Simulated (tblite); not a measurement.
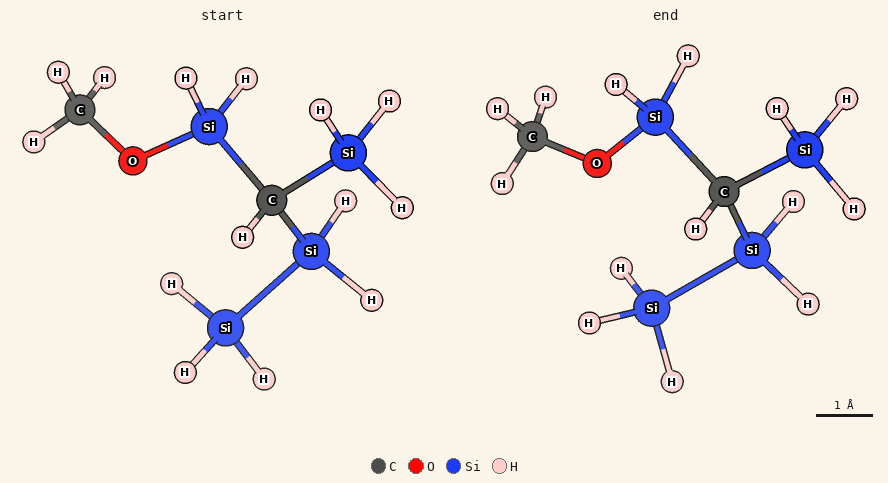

The structure of C2H14OSi4 before (left) and after (right) a relaxation, at one scale.

A ball-and-stick model, seen at a tilt.

These are results of GFN2-xTB geometry optimisation, gas phase (tblite 0.8.0), not measurements. 

Describe what moved and what it gained.

Answer. The energy falls by 40.0 kJ/mol in 134 geometry steps. An H atom moves most after the best rigid fit: 1.15 Å. Largest moves by element: H 1.15 Å, C 0.53 Å, Si 0.48 Å, O 0.39 Å. Among the contacts that change: C–Si 1.846 → 1.912 Å, C–Si 1.828 → 1.894 Å, C–O 1.436 → 1.393 Å, C–Si 1.851 → 1.886 Å. Bond angles that change, for instance: O–Si–C 112.1° → 101.7°, C–O–Si 118.1° → 126.9°, Si–C–Si 107.5° → 114.5°. Among other motions, groups turn about Si–Si by about 25°. Cost: 2.5 s on 1 thread of Arm Neoverse N1, on a shared host.
